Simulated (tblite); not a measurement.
# Run report: CH9ClSi3, geometry relaxation

The run: geometry relaxation of CH9ClSi3. Method and program: GFN2-xTB geometry optimisation, gas phase (tblite 0.8.0).

It belongs to a series of runs on one base structure; here: constitutional isomer.

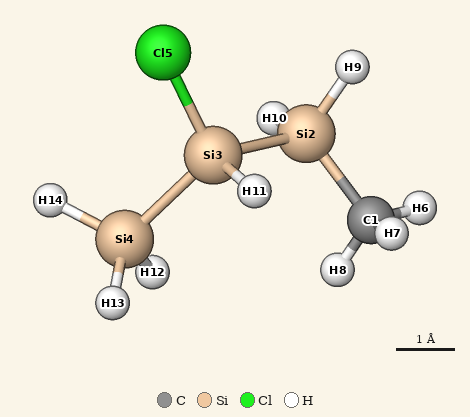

**Figure 1.** The structure as given in the input (ball-and-stick view, seen at a tilt; atoms are numbered from 1 in the order of the input). Bond lengths as drawn: Cl–Si 2.08 Å, C–H 1.10 to 1.12 Å, C–Si 1.86 Å, H–Si 1.46 to 1.49 Å and Si–Si 2.23 to 2.25 Å.

Summary:

| quantity | value |
| --- | --- |
| outcome | converged |
| total energy | −448.6198 eV |
| hardware | 1 CPU thread, shared host |
| peak memory | 0.18 GiB |

Input file:
```
{"job": {"kind": "relax", "xc": "GFN2-xTB", "basis": "xTB"}, "charge": 0, "multiplicity": 1}
C     -2.040600    -0.760800    -0.048900
Si    -1.142400     0.333700     1.163300
Si     0.721700     1.099800     0.164100
Si     2.294400    -0.472000     0.018300
Cl     1.435600     2.839500     1.058800
H     -3.002000    -1.084800     0.419000
H     -2.192400    -0.213500    -1.004300
H     -1.420000    -1.653100    -0.237300
H     -2.006800     1.471400     1.472700
H     -0.840100    -0.399400     2.403200
H      0.290300     1.444200    -1.207000
H      1.696000    -1.770100     0.448800
H      2.793900    -0.631500    -1.339900
H      3.411800    -0.203800     0.947100
```

The first line tells a small driver script what to run in tblite; the rest is the geometry in Å.

Run as:
```bash
OMP_NUM_THREADS=1 python <driver script> task.json out
```

Log:
```
step      E/eV     max force
  0    -448.30753    1.498
  1    -448.40593    0.635
  2    -448.45630    0.483
  3    -448.47820    0.435
  4    -448.51211    0.502
  5    -448.52989    0.354
  6    -448.54452    0.353
  7    -448.55735    0.309
  8    -448.57270    0.370
  9    -448.58683    0.362
 10    -448.59554    0.215
 11    -448.59918    0.111
 12    -448.60060    0.102
 13    -448.60178    0.091
 14    -448.60282    0.083
 15    -448.60365    0.075
 16    -448.60441    0.096
 17    -448.60518    0.087
 18    -448.60589    0.072
 19    -448.60650    0.070
 20    -448.60701    0.060
 21    -448.60745    0.053
 22    -448.60787    0.062
 23    -448.60831    0.064
 24    -448.60877    0.078
 25    -448.60928    0.071
 26    -448.60981    0.068
 27    -448.61029    0.063
 28    -448.61071    0.047
 29    -448.61111    0.055
 30    -448.61155    0.063
 31    -448.61216    0.103
 32    -448.61303    0.117
 33    -448.61408    0.106
 34    -448.61503    0.082
 35    -448.61571    0.063
 36    -448.61618    0.083
 37    -448.61664    0.077
 38    -448.61711    0.049
 39    -448.61753    0.055
 40    -448.61787    0.051
 41    -448.61815    0.042
 42    -448.61841    0.037
 43    -448.61863    0.034
 44    -448.61881    0.027
 45    -448.61895    0.028
 46    -448.61906    0.024
 47    -448.61918    0.029
 48    -448.61935    0.038
 49    -448.61956    0.045
 50    -448.61971    0.030
 51    -448.61977    0.012
 52    -448.61978    0.008
```

Trajectory as extended XYZ (Å, eV, eV/Å), 15 of the 53 frames kept, from step=0 to step=52:
```
14
Properties=species:S:1:pos:R:3:forces:R:3 step=0 energy=-448.30753
C    -2.0406   -0.7608   -0.0489   -0.4780  -0.5520  -0.2290
Si   -1.1424    0.3337    1.1633   -0.3220   0.4540   0.9850
Si    0.7217    1.0998    0.1641   -0.0710   1.3780  -0.2660
Si    2.2944   -0.4720    0.0183    1.0180  -1.0270   0.3930
Cl    1.4356    2.8395    1.0588   -0.2040  -0.4230  -0.3040
H    -3.0020   -1.0848    0.4190    0.6980   0.1960  -0.8360
H    -2.1924   -0.2135   -1.0043   -0.1820  -0.6470   0.6900
H    -1.4200   -1.6531   -0.2373   -0.5090   0.3350  -0.1080
H    -2.0068    1.4714    1.4727   -0.2420   0.0080   0.2100
H    -0.8401   -0.3994    2.4032   -0.1380   0.0010  -0.0200
H     0.2903    1.4442   -1.2070    0.1360   0.2650  -0.0140
H     1.6960   -1.7701    0.4488    0.2170   0.2940  -0.1780
H     2.7939   -0.6315   -1.3399    0.1540  -0.1240  -0.0760
H     3.4118   -0.2038    0.9471   -0.0760  -0.1570  -0.2470
14
Properties=species:S:1:pos:R:3:forces:R:3 step=4 energy=-448.51211
C    -2.0322   -0.7650   -0.0283   -0.0870  -0.0300   0.0120
Si   -1.1609    0.3697    1.2090    0.0590   0.1350  -0.0460
Si    0.7286    1.1508    0.1427   -0.0560  -0.4920  -0.0850
Si    2.3399   -0.5107    0.0305   -0.1170   0.3250  -0.1080
Cl    1.4250    2.8257    1.0357    0.0880   0.2470   0.0160
H    -2.9893   -1.0892    0.3521   -0.1910  -0.1200   0.0810
H    -2.2200   -0.2622   -0.9667   -0.0070   0.1360  -0.1370
H    -1.4534   -1.6503   -0.2543    0.1230  -0.1110   0.0370
H    -2.0556    1.4852    1.5100   -0.2170  -0.0150   0.2090
H    -0.8569   -0.4056    2.4178   -0.1040   0.0480   0.0540
H     0.3057    1.4881   -1.2236    0.1000   0.2480  -0.0810
H     1.7142   -1.7643    0.4367    0.0370  -0.1490   0.0040
H     2.8173   -0.6510   -1.3435    0.1490  -0.1190   0.0300
H     3.4370   -0.2218    0.9399    0.2240  -0.1040   0.0140
14
Properties=species:S:1:pos:R:3:forces:R:3 step=7 energy=-448.55735
C    -2.0356   -0.7678   -0.0172   -0.1880  -0.0660  -0.1480
Si   -1.1712    0.3973    1.2219   -0.2570  -0.1500  -0.0820
Si    0.7259    1.1276    0.1232   -0.1050   0.1890  -0.0030
Si    2.3515   -0.4982    0.0256    0.1460  -0.1480   0.0500
Cl    1.4280    2.8425    1.0219   -0.0220  -0.0930  -0.1110
H    -3.0066   -1.1068    0.3311    0.0280  -0.0290   0.1850
H    -2.2333   -0.2701   -0.9629    0.1040   0.1210  -0.0180
H    -1.4562   -1.6590   -0.2560    0.0590   0.1290   0.1580
H    -2.1061    1.4886    1.5553    0.0030  -0.1650   0.0920
H    -0.8789   -0.4008    2.4313   -0.0840   0.1560  -0.0660
H     0.3269    1.5410   -1.2404    0.1080   0.0940   0.0710
H     1.7309   -1.7747    0.4294    0.1180   0.1020  -0.0510
H     2.8484   -0.6756   -1.3408    0.1050  -0.0580   0.0510
H     3.4755   -0.2444    0.9355   -0.0150  -0.0830  -0.1270
14
Properties=species:S:1:pos:R:3:forces:R:3 step=11 energy=-448.59918
C    -2.0658   -0.7742   -0.0241    0.0250   0.0750   0.0580
Si   -1.2202    0.3996    1.2125    0.0570   0.0280  -0.0400
Si    0.7064    1.1250    0.1083    0.0160   0.0170   0.0840
Si    2.3768   -0.4990    0.0222   -0.0650   0.0460  -0.0480
Cl    1.4280    2.8439    0.9900   -0.0190  -0.0800  -0.0090
H    -3.0234   -1.1308    0.3425    0.0100   0.0150  -0.0340
H    -2.2321   -0.2584   -0.9664   -0.0740  -0.0830  -0.0040
H    -1.4478   -1.6452   -0.2299   -0.0190   0.0590   0.0210
H    -2.1578    1.4603    1.6162   -0.0210  -0.0740  -0.0220
H    -0.9164   -0.3675    2.4333   -0.0170   0.0380  -0.0230
H     0.3678    1.6099   -1.2453    0.0280  -0.0300   0.0230
H     1.7670   -1.7733    0.4156    0.0070  -0.0380   0.0190
H     2.9004   -0.7104   -1.3288    0.0550   0.0090  -0.0090
H     3.5166   -0.2804    0.9118    0.0170   0.0160  -0.0160
14
Properties=species:S:1:pos:R:3:forces:R:3 step=15 energy=-448.60365
C    -2.0676   -0.7663   -0.0204   -0.0210  -0.0200  -0.0340
Si   -1.2160    0.4047    1.2073   -0.0330   0.0130   0.0170
Si    0.7067    1.1258    0.1165    0.0270  -0.0210  -0.0420
Si    2.3721   -0.4959    0.0165    0.0460  -0.0590   0.0040
Cl    1.4272    2.8347    0.9896    0.0300   0.0340   0.0590
H    -3.0235   -1.1291    0.3422   -0.0070   0.0190   0.0390
H    -2.2441   -0.2685   -0.9691   -0.0380  -0.0010  -0.0250
H    -1.4479   -1.6350   -0.2230    0.0200  -0.0060   0.0110
H    -2.1658    1.4466    1.6165   -0.0500   0.0150  -0.0110
H    -0.9211   -0.3585    2.4297    0.0140   0.0000   0.0120
H     0.3759    1.6081   -1.2400    0.0110  -0.0310   0.0120
H     1.7721   -1.7768    0.4167    0.0200   0.0180  -0.0100
H     2.9131   -0.7104   -1.3288    0.0140   0.0190   0.0050
H     3.5184   -0.2799    0.9042   -0.0330   0.0200  -0.0360
14
Properties=species:S:1:pos:R:3:forces:R:3 step=19 energy=-448.60650
C    -2.0738   -0.7630   -0.0230    0.0010   0.0040   0.0150
Si   -1.2218    0.4125    1.2047   -0.0300  -0.0040  -0.0200
Si    0.7135    1.1207    0.1175   -0.0040   0.0260   0.0480
Si    2.3770   -0.5028    0.0100    0.0010   0.0210  -0.0120
Cl    1.4334    2.8330    1.0019    0.0060  -0.0420   0.0140
H    -3.0259   -1.1250    0.3511    0.0120  -0.0120   0.0270
H    -2.2634   -0.2779   -0.9767    0.0080   0.0000   0.0170
H    -1.4445   -1.6278   -0.2149   -0.0290  -0.0080  -0.0170
H    -2.1881    1.4390    1.6164   -0.0200   0.0290  -0.0180
H    -0.9233   -0.3498    2.4293    0.0040   0.0070  -0.0160
H     0.3867    1.6030   -1.2363    0.0010  -0.0020  -0.0340
H     1.7813   -1.7796    0.4154   -0.0020  -0.0430  -0.0070
H     2.9298   -0.7079   -1.3295    0.0040  -0.0020  -0.0400
H     3.5183   -0.2750    0.8920    0.0490   0.0260   0.0430
14
Properties=species:S:1:pos:R:3:forces:R:3 step=22 energy=-448.60787
C    -2.0764   -0.7620   -0.0227   -0.0130  -0.0140   0.0110
Si   -1.2286    0.4164    1.2021    0.0300   0.0400   0.0010
Si    0.7165    1.1220    0.1227   -0.0430  -0.0390  -0.0220
Si    2.3813   -0.5057    0.0065    0.0060   0.0280   0.0200
Cl    1.4381    2.8269    1.0123    0.0130  -0.0150   0.0180
H    -3.0249   -1.1239    0.3596   -0.0090  -0.0240   0.0140
H    -2.2719   -0.2824   -0.9776    0.0050   0.0130   0.0170
H    -1.4473   -1.6265   -0.2145   -0.0170  -0.0140  -0.0130
H    -2.2008    1.4414    1.6114    0.0090   0.0010  -0.0240
H    -0.9224   -0.3455    2.4267   -0.0150   0.0220  -0.0290
H     0.3911    1.5976   -1.2382    0.0180  -0.0030   0.0300
H     1.7855   -1.7855    0.4130    0.0290   0.0080  -0.0260
H     2.9363   -0.7056   -1.3355   -0.0140  -0.0010   0.0040
H     3.5226   -0.2676    0.8920    0.0000   0.0000  -0.0010
14
Properties=species:S:1:pos:R:3:forces:R:3 step=26 energy=-448.60981
C    -2.0839   -0.7633   -0.0181    0.0050  -0.0040   0.0080
Si   -1.2361    0.4291    1.1952   -0.0280  -0.0440  -0.0190
Si    0.7128    1.1144    0.1256    0.0680   0.0020   0.0000
Si    2.3900   -0.5031    0.0051   -0.0010  -0.0090  -0.0070
Cl    1.4477    2.8107    1.0306   -0.0100  -0.0360  -0.0050
H    -3.0263   -1.1294    0.3763   -0.0070   0.0040  -0.0200
H    -2.2843   -0.2853   -0.9732   -0.0350  -0.0040   0.0250
H    -1.4558   -1.6274   -0.2155    0.0040   0.0000   0.0090
H    -2.2188    1.4448    1.5991    0.0140   0.0240  -0.0210
H    -0.9270   -0.3315    2.4161   -0.0080   0.0050   0.0330
H     0.4042    1.5927   -1.2347   -0.0020   0.0260  -0.0160
H     1.8030   -1.7911    0.4012    0.0350   0.0210  -0.0120
H     2.9432   -0.7029   -1.3402   -0.0220   0.0210   0.0390
H     3.5308   -0.2581    0.8905   -0.0140  -0.0060  -0.0130
14
Properties=species:S:1:pos:R:3:forces:R:3 step=30 energy=-448.61155
C    -2.0909   -0.7673   -0.0133   -0.0270  -0.0110  -0.0150
Si   -1.2433    0.4329    1.1873    0.0340   0.0000   0.0220
Si    0.7203    1.1069    0.1265   -0.0600   0.0060  -0.0170
Si    2.3970   -0.5007    0.0044    0.0050  -0.0030   0.0080
Cl    1.4549    2.7887    1.0482    0.0080   0.0170   0.0140
H    -3.0300   -1.1343    0.3866   -0.0200  -0.0170   0.0060
H    -2.3041   -0.2886   -0.9641   -0.0210  -0.0040  -0.0240
H    -1.4624   -1.6296   -0.2157    0.0080   0.0010   0.0030
H    -2.2276    1.4546    1.5794    0.0430   0.0010  -0.0270
H    -0.9329   -0.3180    2.4146   -0.0200   0.0130   0.0330
H     0.4149    1.5927   -1.2337    0.0090   0.0220   0.0060
H     1.8253   -1.7939    0.3888   -0.0060  -0.0430   0.0250
H     2.9434   -0.6941   -1.3392    0.0240   0.0190  -0.0470
H     3.5347   -0.2498    0.8881    0.0230  -0.0010   0.0130
14
Properties=species:S:1:pos:R:3:forces:R:3 step=33 energy=-448.61408
C    -2.1083   -0.7757   -0.0091   -0.0040   0.0280   0.0220
Si   -1.2493    0.4327    1.1779   -0.0050   0.0150   0.0250
Si    0.7221    1.0979    0.1255   -0.0720  -0.0140  -0.0440
Si    2.4078   -0.4978    0.0033    0.0510  -0.0920  -0.0120
Cl    1.4664    2.7565    1.0767    0.0070   0.0570   0.0260
H    -3.0414   -1.1463    0.4028    0.0190  -0.0300   0.0150
H    -2.3421   -0.2950   -0.9550    0.0250  -0.0440  -0.0150
H    -1.4702   -1.6315   -0.2137   -0.0530   0.0180  -0.0320
H    -2.2284    1.4711    1.5420    0.0520  -0.0100  -0.0170
H    -0.9486   -0.2932    2.4245   -0.0300   0.0170  -0.0040
H     0.4335    1.6031   -1.2336    0.0090   0.0080   0.0440
H     1.8602   -1.8095    0.3764    0.0120   0.0340   0.0140
H     2.9502   -0.6744   -1.3475    0.0160   0.0250   0.0040
H     3.5475   -0.2385    0.8875   -0.0250  -0.0110  -0.0250
14
Properties=species:S:1:pos:R:3:forces:R:3 step=37 energy=-448.61664
C    -2.1258   -0.7799   -0.0016   -0.0010  -0.0190  -0.0100
Si   -1.2562    0.4342    1.1712    0.0060   0.0030  -0.0190
Si    0.7197    1.0858    0.1220    0.0650  -0.0080   0.0400
Si    2.4229   -0.5044   -0.0012   -0.0300   0.0380  -0.0180
Cl    1.4760    2.7319    1.1059   -0.0360  -0.0160  -0.0170
H    -3.0490   -1.1627    0.4212    0.0080   0.0010   0.0300
H    -2.3747   -0.3089   -0.9480    0.0100   0.0010  -0.0040
H    -1.4868   -1.6310   -0.2174   -0.0050  -0.0240  -0.0170
H    -2.2231    1.4880    1.5052   -0.0040   0.0420   0.0110
H    -0.9700   -0.2664    2.4341   -0.0230  -0.0040   0.0010
H     0.4525    1.6170   -1.2284   -0.0090   0.0120   0.0110
H     1.8954   -1.8215    0.3678   -0.0100  -0.0180   0.0160
H     2.9614   -0.6522   -1.3554    0.0280  -0.0010  -0.0160
H     3.5571   -0.2305    0.8825    0.0000  -0.0100  -0.0080
14
Properties=species:S:1:pos:R:3:forces:R:3 step=41 energy=-448.61815
C    -2.1362   -0.7863    0.0018    0.0230  -0.0090  -0.0020
Si   -1.2599    0.4366    1.1627   -0.0030   0.0060  -0.0030
Si    0.7287    1.0767    0.1269   -0.0390   0.0120  -0.0080
Si    2.4292   -0.5056   -0.0090    0.0250  -0.0240  -0.0030
Cl    1.4745    2.7140    1.1239   -0.0080   0.0220   0.0140
H    -3.0506   -1.1724    0.4414    0.0050   0.0240  -0.0080
H    -2.3940   -0.3184   -0.9440   -0.0290   0.0050   0.0160
H    -1.5000   -1.6367   -0.2243    0.0200  -0.0250   0.0130
H    -2.2169    1.5080    1.4809    0.0180   0.0010  -0.0070
H    -0.9901   -0.2490    2.4385   -0.0220   0.0000  -0.0160
H     0.4628    1.6259   -1.2186   -0.0020  -0.0100   0.0260
H     1.9167   -1.8297    0.3649   -0.0040   0.0190  -0.0160
H     2.9741   -0.6367   -1.3634    0.0080  -0.0160   0.0000
H     3.5610   -0.2269    0.8763    0.0080  -0.0070  -0.0040
14
Properties=species:S:1:pos:R:3:forces:R:3 step=45 energy=-448.61895
C    -2.1376   -0.7914    0.0031   -0.0090   0.0100   0.0040
Si   -1.2629    0.4392    1.1572   -0.0010  -0.0100   0.0020
Si    0.7290    1.0730    0.1300    0.0240  -0.0070   0.0130
Si    2.4362   -0.5076   -0.0142   -0.0020   0.0230   0.0020
Cl    1.4709    2.7089    1.1352   -0.0080   0.0070   0.0110
H    -3.0499   -1.1728    0.4506    0.0050  -0.0050   0.0060
H    -2.4094   -0.3231   -0.9387    0.0090  -0.0120  -0.0030
H    -1.5033   -1.6439   -0.2249   -0.0050   0.0220   0.0110
H    -2.2120    1.5192    1.4681    0.0020   0.0000  -0.0150
H    -1.0063   -0.2402    2.4377   -0.0100  -0.0090   0.0040
H     0.4675    1.6303   -1.2099   -0.0100   0.0020  -0.0190
H     1.9264   -1.8315    0.3597   -0.0100   0.0000  -0.0180
H     2.9842   -0.6333   -1.3680   -0.0010  -0.0160   0.0020
H     3.5665   -0.2272    0.8719    0.0150  -0.0040   0.0010
14
Properties=species:S:1:pos:R:3:forces:R:3 step=48 energy=-448.61935
C    -2.1409   -0.7926    0.0053   -0.0160  -0.0050  -0.0020
Si   -1.2647    0.4390    1.1536    0.0290   0.0220   0.0090
Si    0.7328    1.0696    0.1337    0.0000   0.0320  -0.0200
Si    2.4415   -0.5060   -0.0169    0.0070  -0.0030   0.0090
Cl    1.4687    2.7048    1.1475   -0.0120  -0.0090  -0.0010
H    -3.0490   -1.1744    0.4589   -0.0220  -0.0180   0.0170
H    -2.4199   -0.3289   -0.9357    0.0100   0.0050  -0.0250
H    -1.5068   -1.6441   -0.2231    0.0110   0.0000   0.0020
H    -2.2078    1.5266    1.4530   -0.0090   0.0060  -0.0090
H    -1.0181   -0.2350    2.4379   -0.0050  -0.0140   0.0160
H     0.4694    1.6315   -1.2071    0.0030  -0.0120   0.0210
H     1.9327   -1.8325    0.3518   -0.0060   0.0100  -0.0140
H     2.9893   -0.6322   -1.3705    0.0000  -0.0080  -0.0020
H     3.5721   -0.2262    0.8695    0.0100  -0.0070  -0.0010
14
Properties=species:S:1:pos:R:3:forces:R:3 step=52 energy=-448.61978
C    -2.1428   -0.7930    0.0067    0.0020  -0.0010   0.0030
Si   -1.2628    0.4399    1.1534   -0.0040  -0.0010   0.0000
Si    0.7359    1.0716    0.1348   -0.0010  -0.0030   0.0030
Si    2.4461   -0.5039   -0.0180    0.0010  -0.0010  -0.0030
Cl    1.4621    2.7072    1.1530   -0.0010   0.0000   0.0010
H    -3.0493   -1.1764    0.4640   -0.0010   0.0000  -0.0050
H    -2.4218   -0.3326   -0.9366    0.0040  -0.0010   0.0040
H    -1.5064   -1.6436   -0.2202    0.0020  -0.0010   0.0030
H    -2.2043    1.5318    1.4450   -0.0030   0.0010  -0.0040
H    -1.0289   -0.2368    2.4398    0.0030   0.0030   0.0010
H     0.4679    1.6326   -1.2039    0.0040  -0.0010   0.0000
H     1.9310   -1.8295    0.3438   -0.0070   0.0040   0.0010
H     2.9934   -0.6375   -1.3715    0.0000   0.0070  -0.0010
H     3.5792   -0.2302    0.8676    0.0010  -0.0060  -0.0030
```

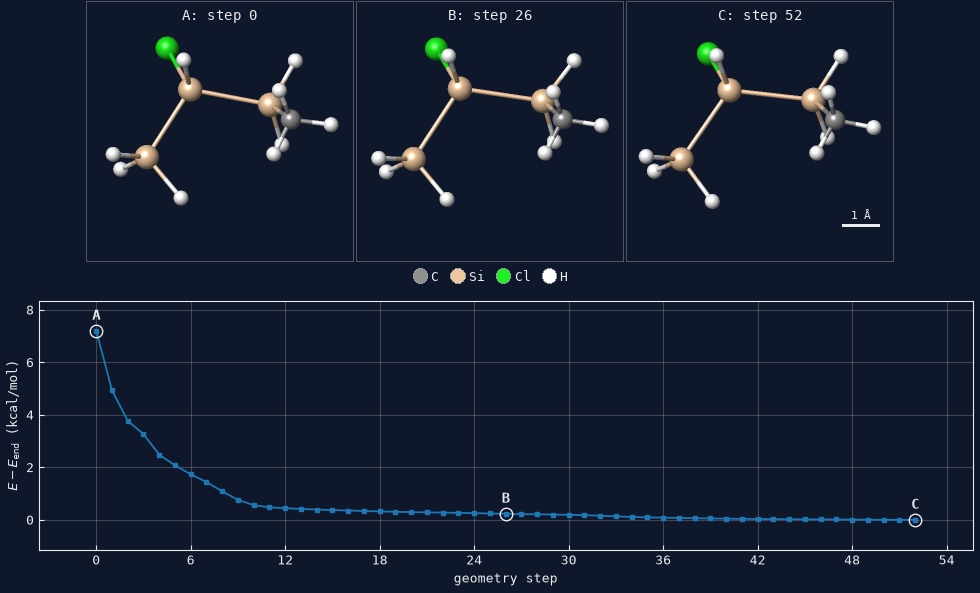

**Figure 2.** Frames of the relaxation (ball-and-stick view, seen at a tilt) above the curves, on which the letters mark them (steps are counted from 0).

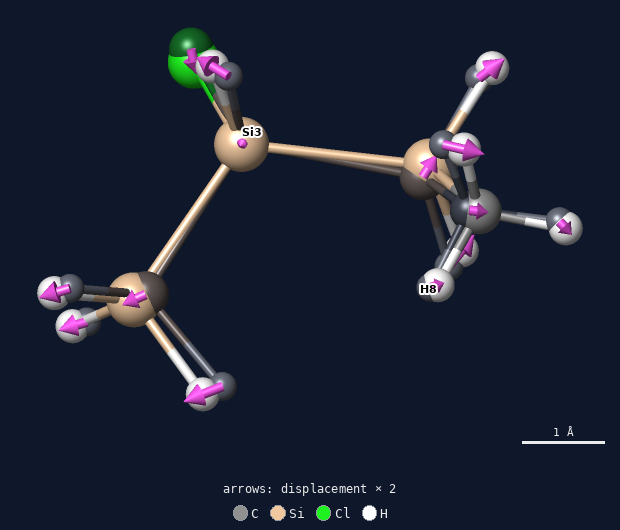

**Figure 3.** Start (faint) and end (solid) with the displacements as pink arrows, magnified 2 times (ball-and-stick view, seen at a tilt). The two geometries are laid on each other by the best rigid fit. The largest moves after the best rigid fit, 0.27 Å, are those of H7 and H12. Largest moves by element: H 0.27 Å, Cl 0.16 Å, Si 0.16 Å, C 0.12 Å. Distances before and after: Si3–Si4 2.228 → 2.330 Å, Si2–Si3 2.249 → 2.331 Å, C1–Si2 1.864 → 1.900 Å, C1–H6 1.117 → 1.085 Å. Among the angles that change: Si3–Si2–H9 108.6° → 115.7°, Si2–Si3–Si4 111.9° → 118.3°, Si2–Si3–H11 104.5° → 110.1°. The energy falls by 7.20 kcal/mol in 52 geometry steps. Largest force component: 1.4 eV/Å at the start, 0.007 eV/Å at the end. (Atoms are counted from 1 in the order of the input.)

Run time: the GFN2-xTB geometry optimisation behind this (14 atoms in its input) needed 0.41 s of wall time on one thread of Arm Neoverse V1. The machine was shared, so the time is rough.
